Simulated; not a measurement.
# ZrNbB4: a trial structure relaxed, part 2 of 3

Where does this trial cell of ZrNbB4 go when cell and atoms are let free?

DFT PBE, scalar-relativistic, plane waves, PAW. Earlier steps stand in the parts before.

## 3. Coarse relaxation

File input.yaml:

```yaml
crystal:
  lattice:
    - [4.19379011, 0.0, 0.0]
    - [-2.09689505, 3.63192877, 0.0]
    - [0.0, 0.0, 4.45415912]
  atoms:
    - { symbol: Zr, position: [0.33333333, 0.66666667, 0.80907472] }
    - { symbol: Nb, position: [0.0, 0.0, 0.0671315] }
    - { symbol: B, position: [0.33333333, 0.66666667, 0.46113397] }
    - { symbol: B, position: [0.66666667, 0.33333333, 0.17694946] }
    - { symbol: B, position: [0.66666667, 0.33333333, 0.82400378] }
    - { symbol: B, position: [0.33333333, 0.66666667, 0.16498069] }
basis:
  ecutwfc: 420
kpoints:
  mp_grid: { grid: [6, 6, 4] }
hamiltonian:
  xc: pbe
scf:
  occupations: { method: gaussian, width: 0.1 }
  lower_state_search: "off"
output:
  forces: true
  stress: true
  eigenvalues: true
relax:
  adjacent_minimum: "off"
  f_tol: 0.04
  max_steps: 70
  cell: { stress_tol: 0.4 }
```

On the command line:

```
$ dft run input.yaml --threads 1 --pin off --max-ram 2560MiB --backend cpu --events-out ev --progress --plain --runs-dir out
```

Output:

```text
Warning: RAYON_NUM_THREADS=1 ignored (pool sized by the plan → 1); use --threads N
Engine: dft, x86_64-unknown-linux-gnu
Pseudopotentials: kind: paw
Pseudopotential: Zr, paw, valence charge 12, recommended cutoff 420 eV (normal), Zr.paw
Pseudopotential: Nb, paw, valence charge 13, recommended cutoff 420 eV (normal), Nb.paw
Pseudopotential: B, paw, valence charge 3, recommended cutoff 420 eV (normal), B.paw
Functional definition: PBE
  parameter kappa = 0.804
  parameter beta = 0.06672455060314922
  exchange = pbe_x(kappa = kappa, mu = beta*pi^2/3)
  correlation = pbe_c(beta = beta)
Crystal: 6 atoms, lattice volume = 67.844 Å³
Basis set: ecut = 420 eV, 1293 PW (Γ), exchange–correlation on 60×60×60 points (8 copies of the dense FFT grid, shifted against one another)
Bands: 25, of which v1, the nominal top of the filled ones, is band 19 counted from 1 (18 counted from 0)
Symmetry: 6 space group operations
Space group: P3m1 (ITA 156), of the structure as read, at distance tolerance 4.1e-5 Å
k-points: 24 of 144 (time reversal used)
Non-local potential: Zr, projectors of the file, l = 0: 3, l = 1: 2, l = 2: 2, l = 3: 2
Non-local potential: Nb, projectors of the file, l = 0: 3, l = 1: 2, l = 2: 2, l = 3: 1
Non-local potential: B, projectors of the file, l = 0: 2, l = 1: 2, l = 2: 1
PAW form: soft (Blöchl's): semilocal exchange-correlation on the pseudo side does not see the compensation charge
PAW one-centre angular grid: Zr, 590 points (default); XC on 64 Gauss nodes
PAW one-centre angular grid: Nb, 590 points (default); XC on 64 Gauss nodes
PAW one-centre angular grid: B, 110 points (default); XC on 64 Gauss nodes
Initial density: superposition of atomic densities (neutral atoms: chi_scale 0, normalization atom), corrected by the library's trained network
Initial wavefunctions: pseudopotential atomic-orbital guess
Functional: x = pbe(κ = 0.804, μ = 0.2195149727645171), c = pbe(β = 0.06672455060314922)
SCF iter   1: F=—  HF=-9342.430706 eV  |F-HF|=—  |Δ(HF+E_count)|=         —  Δρ=2.01e-2  dr2=4.96e-1  ethr=1.77e-3  ⟨swp⟩=6.0  Hψ=2851  notcnv=0
preconditioner: auto → Kerker (q_TF=auto, 2.466 Å⁻¹)  [metal: Δε(μ)=0.026 eV  Ē_g=6.629 eV  σ=0.100 eV  W_gap=0.15  n_scr=20 (ndim 8)  ℏωp=20.7 eV  f_vac=0.000  D(μ)=4.05/eV (n_scr^D=28)]
SCF iter   2: F=—  HF=-9342.349073 eV  |F-HF|=—  |Δ(HF+E_count)|=   8.16e-2  Δρ=1.04e-2  dr2=1.33e-1  ethr=1.34e-3  ⟨swp⟩=1.4  Hψ=810  notcnv=0  defer=4
SCF iter   3: F=—  HF=-9342.325854 eV  |F-HF|=—  |Δ(HF+E_count)|=   2.32e-2  Δρ=1.48e-3  dr2=2.22e-3  ethr=3.61e-4  ⟨swp⟩=2.1  Hψ=914  notcnv=0  defer=18
SCF iter   4: F=—  HF=-9342.325682 eV  |F-HF|=—  |Δ(HF+E_count)|=   1.73e-4  Δρ=3.73e-4  dr2=1.39e-4  ethr=6.01e-6  ⟨swp⟩=2.1  Hψ=831  notcnv=0  defer=18
SCF iter   5: F=—  HF=-9342.325667 eV  |F-HF|=—  |Δ(HF+E_count)|=   1.44e-5  Δρ=1.04e-4  dr2=1.36e-5  ethr=3.76e-7  ⟨swp⟩=2.2  Hψ=808  notcnv=0  defer=18
SCF iter   6: F=—  HF=-9342.325681 eV  |F-HF|=—  |Δ(HF+E_count)|=   1.40e-5  Δρ=3.00e-5  dr2=8.84e-7  ethr=3.67e-8  ⟨swp⟩=2.2  Hψ=788  notcnv=0  defer=22
SCF iter   7: F=-9342.325681 eV  HF=-9342.325681 eV  |F-HF|=8.60e-9  |Δ(HF+E_count)|=   9.30e-8  Δρ=7.53e-6  dr2=6.64e-8  ethr=2.70e-10  ⟨swp⟩=10.5  Hψ=2861  notcnv=0
SCF 1 converged in 7 iterations: F = -9342.325681 eV  dr2 = 6.64e-8
relax step   1: F+E_penalty+E_count = -9342.32568130 eV  Δ(F+E_penalty+E_count) = +0.000e0 eV  max|allowed force component| = 8.740e0 eV/Å  Δτ_max = 0.0000 Å  P = +63.996 GPa  Ω = 67.844 Å³  (7 SCF iters, dr2 threshold 1.00e-7 eV, accepted)
[... from here on, the SCF cycles and remarks between the steps are left out ...]
relax step   2: F+E_penalty+E_count = -9345.88223914 eV  Δ(F+E_penalty+E_count) = -3.557e0 eV  max|allowed force component| = 5.308e0 eV/Å  Δτ_max = 0.0720 Å  P = +41.856 GPa  Ω = 71.689 Å³  energy of the carried Pulay correction = -4.105e-3 eV  (7 SCF iters, dr2 threshold 6.00e-7 eV, accepted)
relax step   3: F+E_penalty+E_count = -9348.47060911 eV  Δ(F+E_penalty+E_count) = -2.588e0 eV  max|allowed force component| = 3.074e0 eV/Å  Δτ_max = 0.0806 Å  P = +27.968 GPa  Ω = 74.815 Å³  energy of the carried Pulay correction = -7.279e-3 eV  (7 SCF iters, dr2 threshold 6.00e-7 eV, accepted)
relax step   4: F+E_penalty+E_count = -9350.84101911 eV  Δ(F+E_penalty+E_count) = -2.370e0 eV  max|allowed force component| = 3.585e0 eV/Å  Δτ_max = 0.1438 Å  P = +20.413 GPa  Ω = 75.725 Å³  energy of the carried Pulay correction = -8.177e-3 eV  (7 SCF iters, dr2 threshold 6.00e-7 eV, accepted)
relax step   5: F+E_penalty+E_count = -9352.68967985 eV  Δ(F+E_penalty+E_count) = -1.849e0 eV  max|allowed force component| = 2.209e0 eV/Å  Δτ_max = 0.0852 Å  P = +12.583 GPa  Ω = 77.608 Å³  energy of the carried Pulay correction = -1.000e-2 eV  (7 SCF iters, dr2 threshold 6.00e-7 eV, accepted)
relax step   6: F+E_penalty+E_count = -9354.82620622 eV  Δ(F+E_penalty+E_count) = -2.137e0 eV  max|allowed force component| = 2.173e0 eV/Å  Δτ_max = 0.2000 Å  P = +7.665 GPa  Ω = 75.902 Å³  energy of the carried Pulay correction = -8.351e-3 eV  (7 SCF iters, dr2 threshold 6.00e-7 eV, accepted)
relax step   7: F+E_penalty+E_count = -9356.46156465 eV  Δ(F+E_penalty+E_count) = -1.635e0 eV  max|allowed force component| = 1.741e0 eV/Å  Δτ_max = 0.1960 Å  P = +1.994 GPa  Ω = 73.979 Å³  energy of the carried Pulay correction = -6.444e-3 eV  (8 SCF iters, dr2 threshold 6.00e-7 eV, accepted)
relax step   8: F+E_penalty+E_count = -9356.90065470 eV  Δ(F+E_penalty+E_count) = -4.391e-1 eV  max|allowed force component| = 8.275e-1 eV/Å  Δτ_max = 0.1858 Å  P = +1.482 GPa  Ω = 71.188 Å³  energy of the carried Pulay correction = -3.583e-3 eV  (8 SCF iters, dr2 threshold 6.00e-7 eV, accepted)
relax step   9: F+E_penalty+E_count = -9356.93887240 eV  Δ(F+E_penalty+E_count) = -3.822e-2 eV  max|allowed force component| = 4.697e-1 eV/Å  Δτ_max = 0.0233 Å  P = -3.146 GPa  Ω = 72.689 Å³  energy of the carried Pulay correction = -5.135e-3 eV  (6 SCF iters, dr2 threshold 6.00e-7 eV, accepted)
relax step  10: F+E_penalty+E_count = -9357.07230357 eV  Δ(F+E_penalty+E_count) = -1.334e-1 eV  max|allowed force component| = 6.485e-1 eV/Å  Δτ_max = 0.1002 Å  P = +0.837 GPa  Ω = 70.008 Å³  energy of the carried Pulay correction = -2.338e-3 eV  (6 SCF iters, dr2 threshold 6.00e-7 eV, accepted)
relax step  11: F+E_penalty+E_count = -9357.32007031 eV  Δ(F+E_penalty+E_count) = -2.478e-1 eV  max|allowed force component| = 5.327e-1 eV/Å  Δτ_max = 0.1954 Å  P = +6.628 GPa  Ω = 66.552 Å³  energy of the carried Pulay correction = +1.432e-3 eV  (7 SCF iters, dr2 threshold 6.00e-7 eV, accepted)
relax step  12: F+E_penalty+E_count = -9357.85530782 eV  Δ(F+E_penalty+E_count) = -5.352e-1 eV  max|allowed force component| = 3.651e-1 eV/Å  Δτ_max = 0.0930 Å  P = +5.083 GPa  Ω = 65.491 Å³  energy of the carried Pulay correction = +2.628e-3 eV  (7 SCF iters, dr2 threshold 6.00e-7 eV, accepted)
relax step  13: F+E_penalty+E_count = -9357.38623692 eV  Δ(F+E_penalty+E_count) = +4.691e-1 eV  max|allowed force component| = 2.706e0 eV/Å  Δτ_max = 0.1969 Å  P = +18.968 GPa  Ω = 61.714 Å³  energy of the carried Pulay correction = +7.047e-3 eV  (7 SCF iters, dr2 threshold 6.00e-7 eV, rejected (line search))
relax step  14: F+E_penalty+E_count = -9358.05613514 eV  Δ(F+E_penalty+E_count) = -2.008e-1 eV  max|allowed force component| = 4.367e-1 eV/Å  Δτ_max = 0.0201 Å  P = +4.675 GPa  Ω = 65.115 Å³  energy of the carried Pulay correction = +3.057e-3 eV  (9 SCF iters, accepted)
relax step  15: F+E_penalty+E_count = -9358.21444235 eV  Δ(F+E_penalty+E_count) = -1.583e-1 eV  max|allowed force component| = 4.112e-1 eV/Å  Δτ_max = 0.0150 Å  P = +3.672 GPa  Ω = 64.732 Å³  energy of the carried Pulay correction = +3.496e-3 eV  (6 SCF iters, dr2 threshold 6.00e-7 eV, accepted)
relax step  16: F+E_penalty+E_count = -9358.40069850 eV  Δ(F+E_penalty+E_count) = -1.863e-1 eV  max|allowed force component| = 9.382e-1 eV/Å  Δτ_max = 0.0304 Å  P = +0.899 GPa  Ω = 64.496 Å³  energy of the carried Pulay correction = +3.768e-3 eV  (6 SCF iters, dr2 threshold 6.00e-7 eV, accepted)
relax step  17: F+E_penalty+E_count = -9358.79610081 eV  Δ(F+E_penalty+E_count) = -3.954e-1 eV  max|allowed force component| = 1.855e0 eV/Å  Δτ_max = 0.0605 Å  P = -1.012 GPa  Ω = 63.586 Å³  energy of the carried Pulay correction = +4.826e-3 eV  (6 SCF iters, dr2 threshold 6.00e-7 eV, accepted)
relax step  18: F+E_penalty+E_count = -9359.42779792 eV  Δ(F+E_penalty+E_count) = -6.317e-1 eV  max|allowed force component| = 1.934e0 eV/Å  Δτ_max = 0.0717 Å  P = -1.539 GPa  Ω = 62.396 Å³  energy of the carried Pulay correction = +6.230e-3 eV  (7 SCF iters, dr2 threshold 6.00e-7 eV, accepted)
relax step  19: F+E_penalty+E_count = -9359.81102291 eV  Δ(F+E_penalty+E_count) = -3.832e-1 eV  max|allowed force component| = 4.895e-1 eV/Å  Δτ_max = 0.0701 Å  P = -2.117 GPa  Ω = 61.198 Å³  energy of the carried Pulay correction = +7.671e-3 eV  (6 SCF iters, dr2 threshold 6.00e-7 eV, accepted)
relax step  20: F+E_penalty+E_count = -9359.44010236 eV  Δ(F+E_penalty+E_count) = +3.709e-1 eV  max|allowed force component| = 2.668e0 eV/Å  Δτ_max = 0.0669 Å  P = +6.821 GPa  Ω = 60.227 Å³  energy of the carried Pulay correction = +8.858e-3 eV  (7 SCF iters, dr2 threshold 6.00e-7 eV, rejected (line search))
relax step  21: F+E_penalty+E_count = -9359.76885089 eV  Δ(F+E_penalty+E_count) = +4.217e-2 eV  max|allowed force component| = 4.097e-1 eV/Å  Δτ_max = 0.0416 Å  P = +2.218 GPa  Ω = 59.352 Å³  energy of the carried Pulay correction = +9.944e-3 eV  (8 SCF iters, rejected (line search))
relax step  22: F+E_penalty+E_count = -9359.79674864 eV  Δ(F+E_penalty+E_count) = +1.427e-2 eV  max|allowed force component| = 5.404e-1 eV/Å  Δτ_max = 0.0245 Å  P = +6.208 GPa  Ω = 59.471 Å³  energy of the carried Pulay correction = +9.796e-3 eV  (8 SCF iters, rejected (line search))
relax step  23: F+E_penalty+E_count = -9359.83733517 eV  Δ(F+E_penalty+E_count) = -2.631e-2 eV  max|allowed force component| = 1.077e-1 eV/Å  Δτ_max = 0.0165 Å  P = +0.606 GPa  Ω = 60.365 Å³  energy of the carried Pulay correction = +8.688e-3 eV  (7 SCF iters, accepted)
relax step  24: F+E_penalty+E_count = -9359.83810056 eV  Δ(F+E_penalty+E_count) = -7.654e-4 eV  max|allowed force component| = 1.029e-2 eV/Å  Δτ_max = 0.0037 Å  P = -0.091 GPa  Ω = 60.499 Å³  energy of the carried Pulay correction = +8.524e-3 eV  (6 SCF iters, dr2 threshold 6.00e-7 eV, accepted)
relax step  25: F+E_penalty+E_count = -9361.30884714 eV  Δ(F+E_penalty+E_count) = -1.471e0 eV  max|allowed force component| = 5.304e-2 eV/Å  Δτ_max = 0.0000 Å  P = +14.311 GPa  Ω = 60.499 Å³  stress off target by 4.25e1 GPa  SCF on the basis re-selected at this cell (its energy is not comparable with the rows above)  (7 SCF iters)
relax step  26: F+E_penalty+E_count = -9361.64170793 eV  Δ(F+E_penalty+E_count) = -3.329e-1 eV  max|allowed force component| = 3.960e-2 eV/Å  Δτ_max = 0.0101 Å  P = +10.936 GPa  Ω = 61.140 Å³  energy of the carried Pulay correction = -8.037e-4 eV  (6 SCF iters, dr2 threshold 6.00e-7 eV, accepted)
relax step  27: F+E_penalty+E_count = -9361.94719162 eV  Δ(F+E_penalty+E_count) = -3.055e-1 eV  max|allowed force component| = 8.964e-2 eV/Å  Δτ_max = 0.0115 Å  P = +6.657 GPa  Ω = 62.068 Å³  energy of the carried Pulay correction = -1.940e-3 eV  (6 SCF iters, dr2 threshold 6.00e-7 eV, accepted)
relax step  28: F+E_penalty+E_count = -9362.12550439 eV  Δ(F+E_penalty+E_count) = -1.783e-1 eV  max|allowed force component| = 5.155e-2 eV/Å  Δτ_max = 0.0078 Å  P = +3.116 GPa  Ω = 62.941 Å³  energy of the carried Pulay correction = -3.004e-3 eV  (6 SCF iters, dr2 threshold 6.00e-7 eV, accepted)
relax step  29: F+E_penalty+E_count = -9362.16640476 eV  Δ(F+E_penalty+E_count) = -4.090e-2 eV  max|allowed force component| = 2.667e-1 eV/Å  Δτ_max = 0.0104 Å  P = +2.615 GPa  Ω = 62.974 Å³  energy of the carried Pulay correction = -3.180e-3 eV  (6 SCF iters, dr2 threshold 6.00e-7 eV, accepted)
relax step  30: F+E_penalty+E_count = -9362.18528387 eV  Δ(F+E_penalty+E_count) = -1.888e-2 eV  max|allowed force component| = 3.462e-2 eV/Å  Δτ_max = 0.0188 Å  P = -0.517 GPa  Ω = 64.034 Å³  energy of the carried Pulay correction = -4.285e-3 eV  (6 SCF iters, dr2 threshold 6.00e-7 eV, accepted)
relax step  31: F+E_penalty+E_count = -9362.18581005 eV  Δ(F+E_penalty+E_count) = -5.262e-4 eV  max|allowed force component| = 9.931e-3 eV/Å  Δτ_max = 0.0011 Å  P = -0.053 GPa  Ω = 63.890 Å³  energy of the carried Pulay correction = -4.135e-3 eV  (4 SCF iters, dr2 threshold 6.00e-7 eV, accepted)
relax step  32: F+E_penalty+E_count = -9362.19745228 eV  Δ(F+E_penalty+E_count) = -1.164e-2 eV  max|allowed force component| = 1.288e-2 eV/Å  Δτ_max = 0.0000 Å  P = +0.115 GPa  Ω = 63.890 Å³  stress off target by 4.20e-1 GPa  SCF on the basis re-selected at this cell (its energy is not comparable with the rows above)  (5 SCF iters)
relax step  33: F+E_penalty+E_count = -9362.19753162 eV  Δ(F+E_penalty+E_count) = -7.934e-5 eV  max|allowed force component| = 2.943e-3 eV/Å  Δτ_max = 0.0005 Å  P = +0.011 GPa  Ω = 63.927 Å³  energy of the carried Pulay correction = -3.638e-5 eV  (4 SCF iters, dr2 threshold 4.40e-7 eV, accepted)
relax step  34: F+E_penalty+E_count = -9362.19755141 eV  Δ(F+E_penalty+E_count) = -1.980e-5 eV  max|allowed force component| = 2.874e-3 eV/Å  Δτ_max = 0.0000 Å  P = +0.010 GPa  Ω = 63.927 Å³  stress off target by 4.27e-2 GPa  SCF on the basis re-selected at this cell (its energy is not comparable with the rows above)  (3 SCF iters)
basis re-selected at this cell: Δ(F+E_penalty+E_count) = -1.980e-5 eV, ΔP = -0.000 GPa vs the last step (what re-selecting the basis moved, of the pressure what is left beyond the Pulay correction that the steps carried, after the strain that the cell walked since its last selection, with what the two solves' SCF thresholds leave and, on support functions, any second-order correction that the steps lacked; it is no measure of the basis error at this ecutwfc). This SCF's stress stands 4.27e-2 GPa from its target on what of the cell is left free (relax.cell.stress_tol is 4.00e-1 GPa) and its largest allowed force component is 2.87e-3 eV/Å (relax.f_tol is 4.00e-2 eV/Å): within both
SCF converged after 3 iterations
Free energy (F): -9362.197551 eV
Harris-Foulkes:  -9362.197551 eV  (|F-HF|=1.60e-10)
Internal energy: -9362.182397 eV  (E = F + TS)
E sigma→0 (E₀):  -9362.189974 eV
Entropy (-TS):   -0.015154 eV (-2.526 meV/atom)
Fermi energy:    14.844763 eV
--- Per-component energies (eV) ---
  E_band       = -106.410732
  E_kinetic    = 927.417886
  E_local      = -1525.342257  (includes V_loc(G=0)·N_el)
  E_nonlocal   = 243.758377
  E_hartree    = 503.153261
  E_xc         = -468.665317
  E_vxc        = -560.498388  (∫ρ·V_xc dr)
  E_paw        = -6341.454387  (= ΣΔE_a)
  E_vpaw       = -198.052655  (= ΣTr[D̂ρ^β])
  E_aug_tail   = 0.000020  (compensation charges beyond the density's cutoff)
  E_ewald      = -2701.049980
  E_smearing   = -0.015154  (= −TS)
  E_closure    = 0.000000  (closes the sum)
  Σ components = -9362.197551   (vs F -9362.197551, Δ=0.00e0)
--- Forces (eV/Å), atoms counted from 1 ---
  atom   1  Zr     0.00000000    -0.00000000    -0.00011641
  atom   2  Nb    -0.00000000     0.00000000    -0.00067949
  atom   3  B     -0.00000000     0.00000000     0.00094688
  atom   4  B      0.00000000    -0.00000000    -0.00287470
  atom   5  B      0.00000000    -0.00000000     0.00284183
  atom   6  B      0.00000000     0.00000000    -0.00011973
  max |Σ_I F_I| component: 1.62e-6 eV/Å
--- Stress (GPa, compression-positive) ---
       -0.005819       0.000000       0.000000
        0.000000      -0.005819      -0.000000
        0.000000      -0.000000       0.042691
  P = ⅓ Tr σ = 0.0104 GPa (0.104 kbar)
--- Band table (eV; the first three rows and the last of 24) ---
  k-point 0: bands = ["-40.4537", "-33.7417", "-16.7219", "-16.1498", "-16.1498", "-11.9229", "-11.2557", "-11.2557", "2.2213", "3.8605", "7.7832", "11.5009", "11.9497", "12.5531", "12.5531", "13.6992", "14.3913", "14.3913", "15.3786", "15.3786", "15.8164", "15.8164", "17.5101", "17.5101", "19.2515"]
[... 1 line left out ...]
  k-point 2: bands = ["-40.4537", "-33.7417", "-16.7217", "-16.1498", "-16.1498", "-11.9239", "-11.2557", "-11.2557", "2.5656", "3.2753", "8.7942", "9.9734", "12.5037", "12.5037", "12.5167", "13.9593", "14.5841", "14.5841", "15.2132", "15.2132", "16.3658", "16.3658", "16.6611", "16.6611", "19.5329"]
  k-point 23: bands = ["-40.3405", "-33.5577", "-16.7098", "-16.6927", "-16.5406", "-12.0491", "-12.0400", "-11.6867", "6.5879", "6.7016", "7.1960", "7.5574", "8.3538", "9.7188", "12.0798", "12.3596", "12.6112", "12.6252", "15.3623", "15.4452", "16.4255", "17.2783", "17.6558", "19.8631", "19.9081"]
--- Relaxed structure (31 steps of the walk, 27 accepted, 3 SCFs on fresh bases) ---
  F+E_penalty+E_count = -9362.19755141 eV   max|allowed force component| = 2.874e-3 eV/Å   (the final SCF, on the basis selected at the relaxed cell)
  cell:  # Å, volume = 63.9269 Å³
    - [3.0625006823435186, -2.1080402247487544e-9, 1.2332751150581973e-16]
    - [-1.531250339346143, 2.6522033910706853, -2.82470896883792e-17]
    - [1.3098422812961717e-16, 4.098184654491321e-17, 7.87047393475594]
  atoms:
    - { symbol: Zr, position: [0.3333333333333333, 0.6666666666666667, 0.6672121731528257] }
    - { symbol: Nb, position: [1.3590024954425961e-17, -4.090415423246394e-17, 0.16721563621762336] }
    - { symbol: B, position: [0.33333333333333337, 0.6666666666666667, 0.36994328586359737] }
    - { symbol: B, position: [0.6666666666666666, 0.3333333333333333, 0.3996763706356399] }
    - { symbol: B, position: [0.6666666666666667, 0.3333333333333333, 0.9347499852973201] }
    - { symbol: B, position: [0.3333333333333333, 0.6666666666666667, -0.03552333116700625] }
```

Wall time 67 s (1 thread of AMD EPYC 9R45 (Zen 5), shared host); peak memory 0.39 GiB.

Relaxation path:

```csv
step,energy from step 1 (eV/cell),largest force component (eV/Å),pressure (GPa),volume (Å³)
1,0.0000,8.7403,64.00,67.84
2,-3.5566,5.3084,41.86,71.69
3,-6.1449,3.0741,27.97,74.82
4,-8.5153,3.5851,20.41,75.72
5,-10.3640,2.2094,12.58,77.61
6,-12.5005,2.1732,7.66,75.90
7,-14.1359,1.7412,1.99,73.98
8,-14.5750,0.8275,1.48,71.19
9,-14.6132,0.4697,-3.15,72.69
10,-14.7466,0.6485,0.84,70.01
11,-14.9944,0.5327,6.63,66.55
12,-15.5296,0.3651,5.08,65.49
13,-15.0606,2.7058,18.97,61.71
14,-15.7305,0.4367,4.67,65.12
15,-15.8888,0.4112,3.67,64.73
16,-16.0750,0.9382,0.90,64.50
17,-16.4704,1.8549,-1.01,63.59
18,-17.1021,1.9338,-1.54,62.40
19,-17.4853,0.4895,-2.12,61.20
20,-17.1144,2.6680,6.82,60.23
21,-17.4432,0.4097,2.22,59.35
22,-17.4711,0.5404,6.21,59.47
23,-17.5117,0.1077,0.61,60.37
24,-17.5124,0.0103,-0.09,60.50
25,-18.9832,0.0530,14.31,60.50
26,-19.3160,0.0396,10.94,61.14
27,-19.6215,0.0896,6.66,62.07
28,-19.7998,0.0515,3.12,62.94
29,-19.8407,0.2667,2.62,62.97
30,-19.8596,0.0346,-0.52,64.03
31,-19.8601,0.0099,-0.05,63.89
32,-19.8718,0.0129,0.12,63.89
33,-19.8719,0.0029,0.01,63.93
34,-19.8719,0.0029,0.01,63.93
```

Step 1 is the start. Steps 25, 32, 34 each repeat the geometry before them on a plane-wave basis chosen anew, so the energy can jump there without any move. Steps 13, 20, 21, 22 were tried and not accepted.

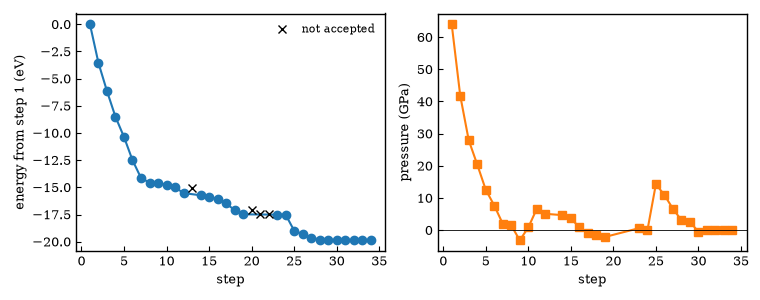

Energy and pressure along the relaxation.

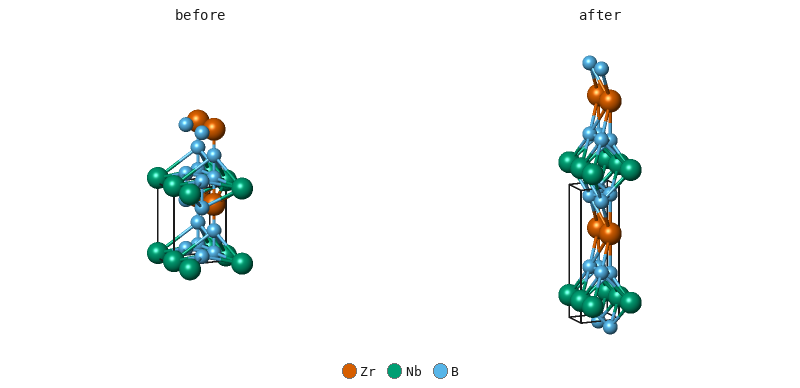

The structure before (left) and after (right) the relaxation, drawn at the same scale.

|  | before | after | change |
| --- | --- | --- | --- |
| a (Å) | 4.194 | 3.063 | -27.0 % |
| b (Å) | 4.194 | 3.063 | -27.0 % |
| c (Å) | 4.454 | 7.870 | +76.7 % |
| volume (Å³/atom) | 11.31 | 10.65 | -5.8 % |
| shortest distance (Å) | 1.319 | 1.784 | +35.2 % |
| space group (0.01 Å) | P3m1 | P-6m2 | changed |

(Part 2 of 3 ends here.)
